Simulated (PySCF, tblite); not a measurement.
# SiH₄O₂: bond homolysis, EPR parameters

What do calculations give for the bond homolysis, EPR parameters of SiH₄O₂ (`O[SiH2]O`)?

Programs: tblite 0.8.0 and PySCF 2.14.0, with routines of our own; each step states its level. All values are computed. Atoms count from 0.

## 1. The system as given

7 atoms, charge 0, multiplicity 1; geometry from: start built from the parent or by distance geometry.

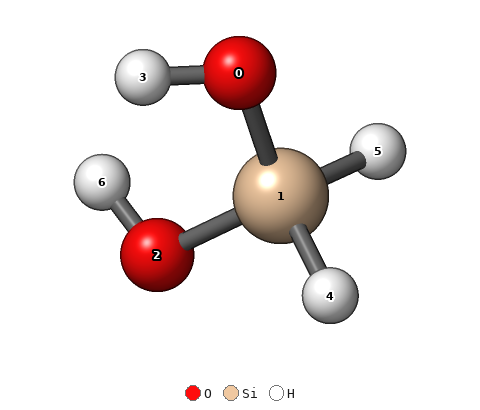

The starting geometry (oxygen red, silicon light orange, hydrogen white).

## 2. Optimising the geometry with GFN2-xTB

Job settings and geometry (Å):

```
{"job": {"kind": "relax", "xc": "GFN2-xTB", "basis": "xTB"}, "charge": 0, "multiplicity": 1}
O     -1.283800     0.656000     0.365700
Si    -0.131000    -0.529600    -0.010100
O      1.374100     0.114200    -0.496500
H     -0.947300     1.515900    -0.063400
H     -0.678100    -1.327200    -1.094400
H      0.127600    -1.352800     1.200500
H      1.545200     0.933400     0.044000
```

On the command line:

```sh
> OMP_NUM_THREADS=1 python redox_run.py task.json out
```

The driver reads the jobs from task.json and runs them one after another.

What it wrote:

```text
step      E/eV     max force
  0    -326.07533    3.017
  1    -326.29504    1.509
  2    -326.37878    0.847
  3    -326.40837    0.632
  4    -326.41738    0.277
  5    -326.42742    0.306
  6    -326.43454    0.449
  7    -326.44376    0.443
  8    -326.45027    0.257
  9    -326.45860    0.388
 10    -326.46856    0.465
 11    -326.48078    0.467
 12    -326.48971    0.313
 13    -326.49253    0.125
 14    -326.49350    0.112
 15    -326.49535    0.232
 16    -326.49866    0.387
 17    -326.50441    0.487
 18    -326.51008    0.379
 19    -326.51350    0.134
 20    -326.51405    0.298
 21    -326.51543    0.103
 22    -326.51617    0.089
 23    -326.52111    0.187
 24    -326.52346    0.127
 25    -326.52411    0.075
 26    -326.52506    0.072
 27    -326.52592    0.076
 28    -326.52648    0.047
 29    -326.52663    0.043
 30    -326.52669    0.026
 31    -326.52672    0.021
 32    -326.52679    0.018
 33    -326.52685    0.016
 34    -326.52691    0.012
 35    -326.52693    0.010
 36    -326.52694    0.010
 37    -326.52695    0.010
 38    -326.52697    0.012
 39    -326.52701    0.015
 40    -326.52704    0.011
 41    -326.52705    0.008
```

Step by step: (not every step is listed)

```
step  energy from step 0 (eV)  largest force (eV/Å)
   0                   0.0000                3.0168
   1                  -0.2197                1.5092
   2                  -0.3034                0.8474
   3                  -0.3330                0.6322
   4                  -0.3420                0.2767
   5                  -0.3521                0.3057
   6                  -0.3592                0.4488
   7                  -0.3684                0.4427
   8                  -0.3749                0.2566
  10                  -0.3932                0.4651
  12                  -0.4144                0.3130
  14                  -0.4182                0.1116
  16                  -0.4233                0.3867
  18                  -0.4348                0.3792
  20                  -0.4387                0.2982
  22                  -0.4408                0.0895
  24                  -0.4481                0.1270
  26                  -0.4497                0.0724
  28                  -0.4511                0.0469
  30                  -0.4514                0.0261
  32                  -0.4515                0.0181
  34                  -0.4516                0.0120
  36                  -0.4516                0.0102
  37                  -0.4516                0.0100
  38                  -0.4516                0.0121
  39                  -0.4517                0.0146
  40                  -0.4517                0.0106
  41                  -0.4517                0.0076
```

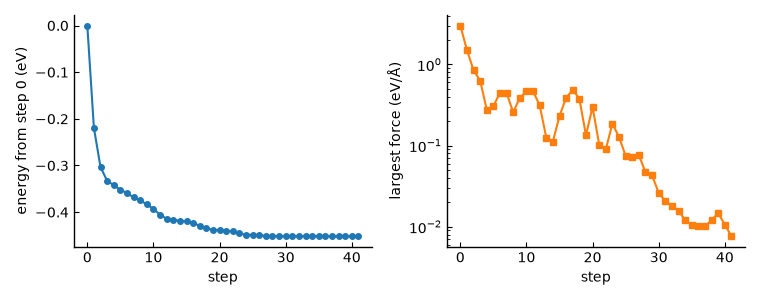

Energy and largest force along the relaxation.

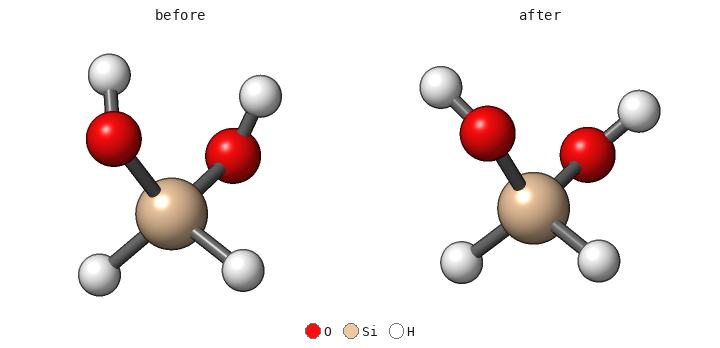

The geometry before (left) and after (right).

Distances of close pairs at the start and the end, largest changes first:

```csv
bond,before (Å),after (Å),change (Å)
Si1–O2,1.708,1.628,-0.079
O0–Si1,1.696,1.629,-0.067
O0–H3,1.018,0.953,-0.065
O2–H6,0.996,0.953,-0.043
Si1–H5,1.487,1.453,-0.034
Si1–H4,1.453,1.453,+0.000
```

The next job starts from the end point, and lists it.

## 3. Harmonic vibrations with GFN2-xTB

Job settings and geometry (Å):

```
{"job": {"kind": "ir", "xc": "GFN2-xTB", "basis": "xTB"}, "charge": 0, "multiplicity": 1}
O     -1.128297     0.699914     0.494949
Si    -0.100435    -0.466169     0.009359
O      1.315670     0.122124    -0.538781
H     -1.429621     1.383653    -0.097151
H     -0.564667    -1.178696    -1.168961
H      0.041601    -1.223482     1.241208
H      1.872416     0.672464     0.005221
```

What it wrote:

```text
mode    cm-1     km/mol
  1     239.1      8.05
  2     244.2    143.47
  3     332.6    167.52
  4     542.5    100.47
  5     623.7      0.15
  6     755.7     78.20
  7     771.6    143.23
  8     785.7     98.86
  9     817.2    530.24
 10     851.3     75.73
 11     922.9    332.67
 12    2336.7    427.16
 13    2352.9    127.30
 14    3671.7     11.15
 15    3674.1      5.29
ZPE 113.179  H(298)-E 128.790  G(298)-E 44.916 kJ/mol  S 281.32 J/(mol K)
```

The strongest bands and the atoms that carry them (share of the mass-weighted mode):

```csv
cm⁻¹,km/mol,atoms
244,143.5,"H3 51 %, H6 31 %"
333,167.5,"H6 28 %, H3 25 %, O2 20 %, O0 19 %"
542,100.5,"H5 34 %, H4 34 %, Si1 14 %"
772,143.2,"H4 46 %, H5 46 %"
817,530.2,"H6 34 %, H3 33 %"
923,332.7,"Si1 46 %, O2 25 %, O0 25 %"
2337,427.2,"H4 53 %, H5 43 %"
2353,127.3,"H5 54 %, H4 44 %"
```

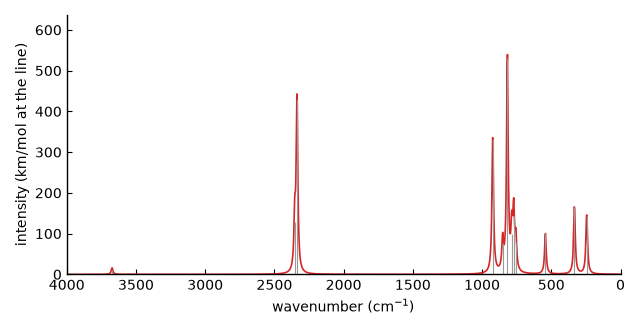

The infrared spectrum from these modes, unscaled. Lines are broadened to a width of 14 cm⁻¹ (Lorentzian).

## 4. Relaxing the molecule at PBE0-D3(BJ)/def2-SVP

Settings changed since step 3:

```diff
@@ -1,2 +1,2 @@
-{"job": {"kind": "ir", "xc": "GFN2-xTB", "basis": "xTB"}, "charge": 0, "multiplicity": 1}
+{"job": {"xc": "PBE0", "basis": "def2-SVP", "d3": "d3bj", "grid": 1, "kind": "geom"}, "charge": 0, "multiplicity": 1}
 O     -1.128297     0.699914     0.494949
```

What it wrote:

```text
step   0  E = -441.92687138  max force = 0.016438
step   1  E = -441.93033942  max force = 0.001911
step   2  E = -441.93057093  max force = 0.000627
step   3  E = -441.93058640  max force = 0.000158
step   4  E = -441.93059208  max force = 0.000252
optimisation converged
```

Wall time 14 s (1 thread of Intel Xeon at 2.70GHz, shared host).

The steps of the relaxation:

```
step  energy from step 0 (eV)  largest force component (eV/Å)
   0                   0.0000                          0.8453
   1                  -0.0944                          0.0983
   2                  -0.1007                          0.0322
   3                  -0.1011                          0.0081
   4                  -0.1012                          0.0130
```

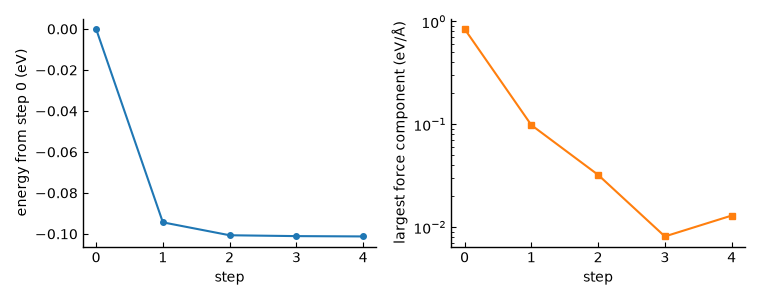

Energy and force, step by step.

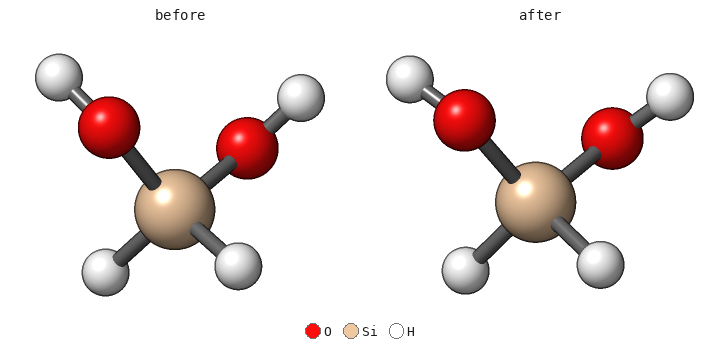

The geometry before (left) and after (right).

Close pairs (by a distance rule), those that changed most:

```
  bond  before (Å)  after (Å)  change (Å)
Si1–H5       1.453      1.487      +0.034
Si1–H4       1.453      1.487      +0.034
Si1–O2       1.628      1.660      +0.032
O0–Si1       1.629      1.660      +0.032
 O2–H6       0.953      0.962      +0.008
 O0–H3       0.953      0.962      +0.008
```

The next job starts from the end point, and lists it.

```
                         at the end point                 value
  point group (found at 0.08 Å tolerance)                    C2
rotational constants (GHz, main isotopes)  23.000, 7.148, 6.004
                        dipole moment (D)                  1.05
```

## 5. Harmonic vibrations (SiH4O2): PBE0-D3(BJ)/def2-SVP

Job settings and geometry (Å):

```
{"job": {"xc": "PBE0", "basis": "def2-SVP", "d3": "d3bj", "grid": 2, "kind": "hessian"}, "charge": 0, "multiplicity": 1}
O     -1.172419     0.749484     0.454045
Si    -0.087630    -0.424625     0.006255
O      1.369215     0.189868    -0.500319
H     -1.497613     1.323822    -0.245498
H     -0.578910    -1.202435    -1.162369
H      0.067861    -1.257527     1.228545
H      1.903251     0.632231     0.166101
```

What it wrote:

```text
coarse grid: 6280 points
cycle   1  E = -441.7096231574  dE =  2.261e-01  |g| = 9.136e-01  |ddm| = 2.443e+00
cycle   2  E = -441.5205131197  dE =  1.891e-01  |g| = 1.342e+00  |ddm| = 1.667e+00
cycle   3  E = -441.8642968846  dE = -3.438e-01  |g| = 4.972e-02  |ddm| = 1.090e+00
cycle   4  E = -441.8648786538  dE = -5.818e-04  |g| = 8.932e-03  |ddm| = 5.732e-02
cycle   5  E = -441.8648973202  dE = -1.867e-05  |g| = 1.764e-03  |ddm| = 1.145e-02
cycle   6  E = -441.8648980837  dE = -7.635e-07  |g| = 2.306e-04  |ddm| = 2.554e-03
final grid: 55832 points
cycle   7  E = -441.9306081859  dE = -1.015e-05  |g| = 5.203e-03  |ddm| = 1.132e-02
cycle   8  E = -441.9306028648  dE =  5.321e-06  |g| = 7.488e-03  |ddm| = 8.916e-03
cycle   9  E = -441.9306132348  dE = -1.037e-05  |g| = 8.868e-05  |ddm| = 5.190e-03
cycle  10  E = -441.9306132366  dE = -1.770e-09  |g| = 4.535e-05  |ddm| = 1.520e-04
cycle  11  E = -441.9306132371  dE = -4.757e-10  |g| = 1.080e-05  |ddm| = 5.830e-05
cycle  12  E = -441.9306132371  dE = -1.637e-11  |g| = 6.256e-06  |ddm| = 1.192e-05
converged SCF energy = -441.9306132371

mode    cm-1
  1     245.0
  2     300.9
  3     370.6
  4     614.2
  5     744.9
  6     824.6
  7     867.7
  8     879.2
  9     924.1
 10     957.5
 11     984.8
 12    2268.1
 13    2269.5
 14    3930.1
 15    3932.1
ZPE 120.304  H(298)-E 135.006  G(298)-E 52.514 kJ/mol  S 276.68 J/(mol K)
```

It took 71 s on 1 thread of Intel Xeon at 2.70GHz, shared host; peak memory 0.95 GiB.

Zero-point energy 120.30 kJ/mol (xTB gave 113.18).

## 6. Single point (SiH₄O₂): B3LYP-D3(BJ)/def2-TZVP

Geometry: PBE0-D3(BJ)/def2-SVP.

Settings changed since step 5:

```diff
@@ -1,2 +1,2 @@
-{"job": {"xc": "PBE0", "basis": "def2-SVP", "d3": "d3bj", "grid": 2, "kind": "hessian"}, "charge": 0, "multiplicity": 1}
+{"job": {"kind": "sp", "xc": "B3LYP", "basis": "def2-TZVP", "d3": "d3bj", "grid": 2}, "charge": 0, "multiplicity": 1}
 O     -1.172419     0.749484     0.454045
```

What it wrote:

```text
coarse grid: 6280 points
cycle   1  E = -442.3606435883  dE =  2.601e-01  |g| = 1.063e+00  |ddm| = 1.911e+00
cycle   2  E = -441.9532930076  dE =  4.074e-01  |g| = 1.817e+00  |ddm| = 1.585e+00
cycle   3  E = -442.5522053900  dE = -5.989e-01  |g| = 7.395e-02  |ddm| = 1.140e+00
cycle   4  E = -442.5534141125  dE = -1.209e-03  |g| = 1.623e-02  |ddm| = 6.053e-02
cycle   5  E = -442.5534711297  dE = -5.702e-05  |g| = 2.692e-03  |ddm| = 1.308e-02
cycle   6  E = -442.5534725897  dE = -1.460e-06  |g| = 7.442e-04  |ddm| = 3.057e-03
final grid: 55832 points
cycle   7  E = -442.5498305832  dE = -2.324e-05  |g| = 1.690e-03  |ddm| = 1.013e-02
cycle   8  E = -442.5498308787  dE = -2.954e-07  |g| = 1.254e-03  |ddm| = 2.815e-03
cycle   9  E = -442.5498312074  dE = -3.288e-07  |g| = 3.207e-04  |ddm| = 1.280e-03
cycle  10  E = -442.5498312184  dE = -1.100e-08  |g| = 1.928e-04  |ddm| = 2.394e-04
cycle  11  E = -442.5498312247  dE = -6.275e-09  |g| = 1.320e-05  |ddm| = 9.462e-05
converged SCF energy = -442.5498312247
```

It took 3.1 s on 1 thread of Intel Xeon at 2.70GHz, shared host.

## 7. Geometry optimisation with GFN2-xTB

This step treats SiH3O2 radical, labelled `O[SiH]O` (the label fixes atoms and charge, not where charge and spin sit).

Job settings and geometry (Å):

```
{"job": {"kind": "relax", "xc": "GFN2-xTB", "basis": "xTB"}, "charge": 0, "multiplicity": 2}
O     -1.156200     0.743400     0.448800
Si    -0.098400    -0.416000    -0.016800
O      1.386700     0.182300    -0.497100
H     -1.500100     1.338400    -0.266100
H      0.064600    -1.261400     1.239900
H      1.892300     0.630500     0.157300
```

What it wrote:

```text
step      E/eV     max force
  0    -310.48985    1.638
  1    -310.57140    0.761
  2    -310.59475    0.481
  3    -310.60562    0.227
  4    -310.60711    0.166
  5    -310.61153    0.177
  6    -310.61292    0.159
  7    -310.61454    0.131
  8    -310.61600    0.164
  9    -310.61842    0.227
 10    -310.62058    0.202
 11    -310.62168    0.093
 12    -310.62195    0.045
 13    -310.62209    0.044
 14    -310.62237    0.095
 15    -310.62292    0.156
 16    -310.62382    0.194
 17    -310.62471    0.154
 18    -310.62537    0.066
 19    -310.62586    0.087
 20    -310.62634    0.091
 21    -310.62687    0.081
 22    -310.62718    0.108
 23    -310.62739    0.021
 24    -310.62743    0.014
 25    -310.62745    0.015
 26    -310.62747    0.012
 27    -310.62749    0.012
 28    -310.62752    0.016
 29    -310.62756    0.025
 30    -310.62762    0.030
 31    -310.62766    0.019
 32    -310.62768    0.014
 33    -310.62770    0.015
 34    -310.62772    0.024
 35    -310.62777    0.036
 36    -310.62784    0.037
 37    -310.62787    0.018
 38    -310.62788    0.004
```

The steps of the relaxation: (not every step is listed)

| step | energy from step 0 (eV) | largest force (eV/Å) |
| --- | --- | --- |
| 0 | 0.0000 | 1.6382 |
| 1 | -0.0815 | 0.7606 |
| 2 | -0.1049 | 0.4810 |
| 3 | -0.1158 | 0.2274 |
| 4 | -0.1173 | 0.1659 |
| 5 | -0.1217 | 0.1771 |
| 6 | -0.1231 | 0.1590 |
| 7 | -0.1247 | 0.1313 |
| 8 | -0.1261 | 0.1637 |
| 10 | -0.1307 | 0.2021 |
| 12 | -0.1321 | 0.0451 |
| 14 | -0.1325 | 0.0950 |
| 16 | -0.1340 | 0.1942 |
| 18 | -0.1355 | 0.0660 |
| 20 | -0.1365 | 0.0914 |
| 22 | -0.1373 | 0.1082 |
| 24 | -0.1376 | 0.0140 |
| 26 | -0.1376 | 0.0121 |
| 28 | -0.1377 | 0.0163 |
| 30 | -0.1378 | 0.0302 |
| 32 | -0.1378 | 0.0142 |
| 33 | -0.1379 | 0.0146 |
| 34 | -0.1379 | 0.0236 |
| 35 | -0.1379 | 0.0364 |
| 36 | -0.1380 | 0.0373 |
| 37 | -0.1380 | 0.0185 |
| 38 | -0.1380 | 0.0037 |

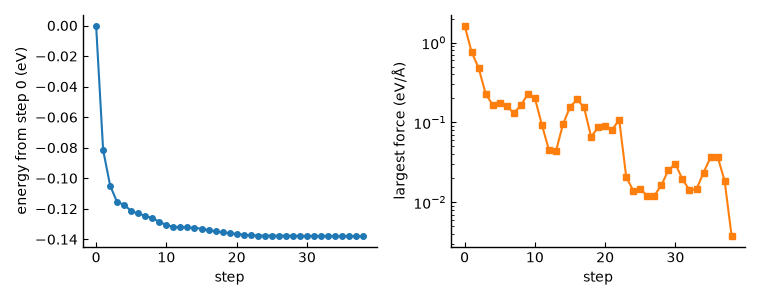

Energy and force, step by step.

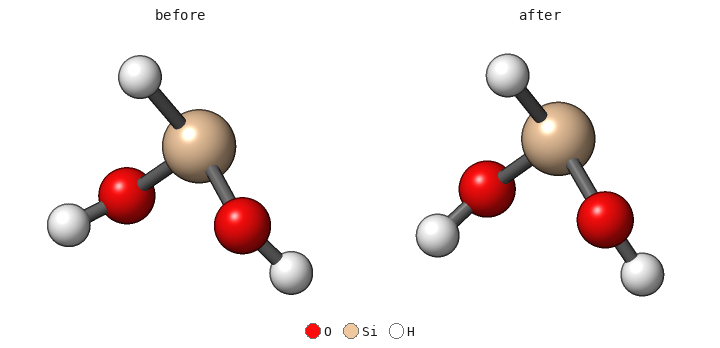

The geometry before (left) and after (right).

Distances of close pairs at the start and the end, largest changes first:

| bond | before (Å) | after (Å) | change (Å) |
| --- | --- | --- | --- |
| Si1–H4 | 1.523 | 1.451 | -0.073 |
| Si1–O2 | 1.672 | 1.628 | -0.044 |
| O0–H3 | 0.992 | 0.953 | -0.039 |
| O2–H5 | 0.941 | 0.960 | +0.020 |
| O0–Si1 | 1.637 | 1.642 | +0.005 |

The final coordinates are the input of the step that follows.

## 8. Vibrational analysis with GFN2-xTB

Job settings and geometry (Å):

```
{"job": {"kind": "ir", "xc": "GFN2-xTB", "basis": "xTB"}, "charge": 0, "multiplicity": 2}
O     -1.139453     0.680183     0.399765
Si    -0.065900    -0.495163    -0.001710
O      1.375803     0.117256    -0.444469
H     -1.374523     1.385125    -0.196256
H     -0.028166    -1.259179     1.230736
H      1.821150     0.789012     0.077915
```

What it wrote:

```text
mode    cm-1     km/mol
  1     197.4    132.95
  2     241.2     30.18
  3     330.8    153.22
  4     572.6     61.98
  5     621.9     23.88
  6     767.1     66.77
  7     787.1    355.53
  8     845.2     96.74
  9     896.7    269.45
 10    2334.2    246.23
 11    3491.9     25.84
 12    3686.7     14.74
ZPE 88.360  H(298)-E 103.691  G(298)-E 16.783 kJ/mol  S 291.49 J/(mol K)
```

The strongest bands and the atoms that carry them (share of the mass-weighted mode):

```
cm⁻¹  km/mol                                atoms
 197   132.9                              H3 81 %
 331   153.2   H5 46 %, O2 22 %, O0 12 %, H3 11 %
 573    62.0                              H4 75 %
 767    66.8   H3 24 %, O0 24 %, H5 21 %, O2 20 %
 787   355.5                     H5 40 %, H3 34 %
 845    96.7  O0 28 %, Si1 26 %, H5 19 %, H3 17 %
 897   269.4           Si1 44 %, O2 36 %, O0 14 %
2334   246.2                              H4 97 %
```

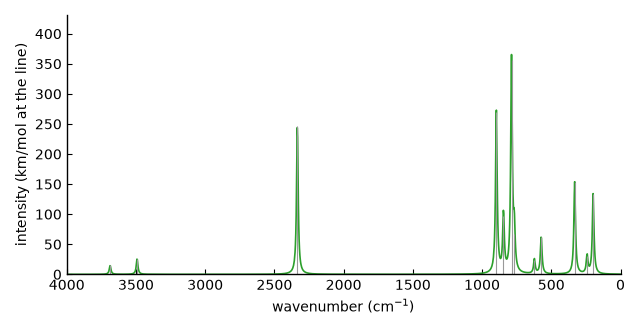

The infrared spectrum from these modes, unscaled. Lines are broadened to a width of 14 cm⁻¹ (Lorentzian).

## 9. Relaxing the molecule at PBE0-D3(BJ)/def2-SVP

This step treats SiH3O2 radical, labelled `O[SiH]O` (the label fixes atoms and charge, not where charge and spin sit).

Settings changed since step 8:

```diff
@@ -1,2 +1,2 @@
-{"job": {"kind": "ir", "xc": "GFN2-xTB", "basis": "xTB"}, "charge": 0, "multiplicity": 2}
+{"job": {"xc": "PBE0", "basis": "def2-SVP", "d3": "d3bj", "grid": 1, "kind": "geom"}, "charge": 0, "multiplicity": 2}
 O     -1.139453     0.680183     0.399765
```

What it wrote:

```text
step   0  E = -441.27458862  max force = 0.020137
step   1  E = -441.27729562  max force = 0.002701
step   2  E = -441.27738891  max force = 0.000586
step   3  E = -441.27740447  max force = 0.000549
step   4  E = -441.27739531  max force = 0.002531
step   5  E = -441.27743648  max force = 0.000646
step   6  E = -441.27743958  max force = 0.000126
optimisation converged
```

It took 14 s on 1 thread of Intel Xeon at 2.70GHz, shared host.

Along the way:

```
step  energy from step 0 (eV)  largest force component (eV/Å)
   0                   0.0000                          1.0355
   1                  -0.0737                          0.1389
   2                  -0.0762                          0.0301
   3                  -0.0766                          0.0282
   4                  -0.0764                          0.1301
   5                  -0.0775                          0.0332
   6                  -0.0776                          0.0065
```

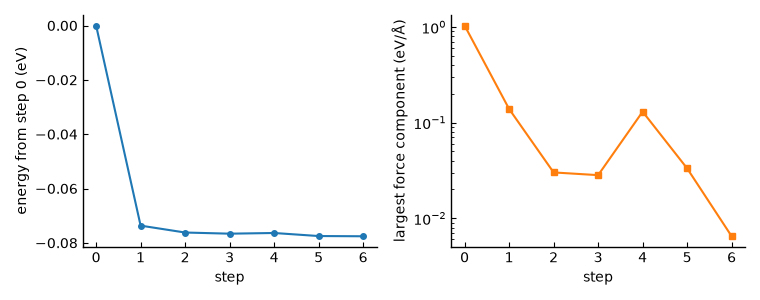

Energy and largest force along the relaxation.

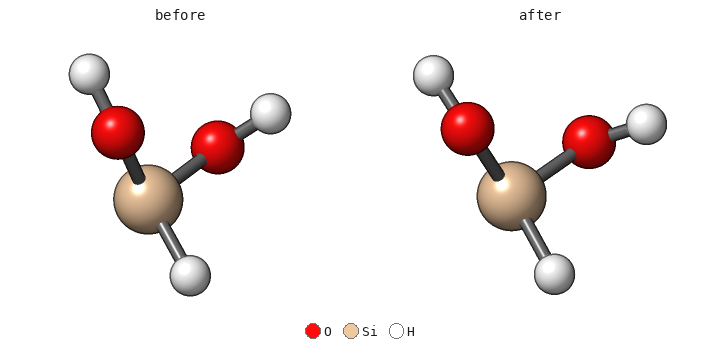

Before and after, at one scale.

Close pairs (by a distance rule), those that changed most:

```
  bond  before (Å)  after (Å)  change (Å)
Si1–H4       1.451      1.500      +0.050
Si1–O2       1.628      1.665      +0.037
O0–Si1       1.642      1.668      +0.026
 O0–H3       0.953      0.962      +0.010
 O2–H5       0.960      0.964      +0.003
```

The next job starts from the end point, and lists it.

| at the end point | value |
| --- | --- |
| point group (found at 0.08 Å tolerance) | C1 |
| rotational constants (GHz, main isotopes) | 26.615, 7.311, 6.079 |
| dipole moment (D) | 1.16 |
| ⟨S²⟩ | 0.752 |

## 10. Harmonic vibrations (SiH3O2 radical, O[SiH]O): PBE0-D3(BJ)/def2-SVP

Job settings and geometry (Å):

```
{"job": {"xc": "PBE0", "basis": "def2-SVP", "d3": "d3bj", "grid": 2, "kind": "hessian"}, "charge": 0, "multiplicity": 2}
O     -1.235797     0.683256     0.235862
Si    -0.038528    -0.452492    -0.005560
O      1.446402     0.230252    -0.323857
H     -1.439454     1.257480    -0.509230
H     -0.020245    -1.226750     1.279388
H      1.872943     0.720542     0.387968
```

What it wrote:

```text
coarse grid: 5656 points
cycle   1  E = -441.0478539845  dE =  2.854e-01  |g| = 6.551e-01  |ddm| = 1.756e+00
cycle   2  E = -440.8058445720  dE =  2.420e-01  |g| = 1.015e+00  |ddm| = 1.184e+00
cycle   3  E = -441.2103966279  dE = -4.046e-01  |g| = 5.436e-02  |ddm| = 8.008e-01
cycle   4  E = -441.2113481942  dE = -9.516e-04  |g| = 3.629e-02  |ddm| = 7.472e-02
cycle   5  E = -441.2118301139  dE = -4.819e-04  |g| = 1.010e-02  |ddm| = 3.148e-02
cycle   6  E = -441.2118751888  dE = -4.507e-05  |g| = 1.154e-03  |ddm| = 9.651e-03
cycle   7  E = -441.2118765753  dE = -1.387e-06  |g| = 3.667e-04  |ddm| = 3.096e-03
final grid: 50464 points
cycle   8  E = -441.2774142729  dE = -1.037e-05  |g| = 3.657e-03  |ddm| = 8.836e-03
cycle   9  E = -441.2774084565  dE =  5.816e-06  |g| = 5.386e-03  |ddm| = 6.179e-03
cycle  10  E = -441.2774193042  dE = -1.085e-05  |g| = 6.974e-05  |ddm| = 3.644e-03
cycle  11  E = -441.2774193063  dE = -2.077e-09  |g| = 5.603e-05  |ddm| = 1.262e-04
cycle  12  E = -441.2774193075  dE = -1.188e-09  |g| = 2.098e-05  |ddm| = 5.624e-05
cycle  13  E = -441.2774193077  dE = -2.010e-10  |g| = 4.653e-06  |ddm| = 2.247e-05
cycle  14  E = -441.2774193077  dE = -2.524e-11  |g| = 9.811e-07  |ddm| = 9.360e-06
converged SCF energy = -441.2774193077

mode    cm-1
  1     112.4
  2     255.0
  3     355.2
  4     642.8
  5     738.9
  6     805.9
  7     852.5
  8     871.1
  9     938.9
 10    2171.3
 11    3884.6
 12    3923.6
ZPE 93.022  H(298)-E 108.269  G(298)-E 20.888 kJ/mol  S 293.08 J/(mol K)
```

Wall time 66 s (1 thread of Intel Xeon at 2.70GHz, shared host); peak memory 0.91 GiB.

Zero-point energy 93.02 kJ/mol (xTB gave 88.36).

(Part 1 of 4 ends here.)
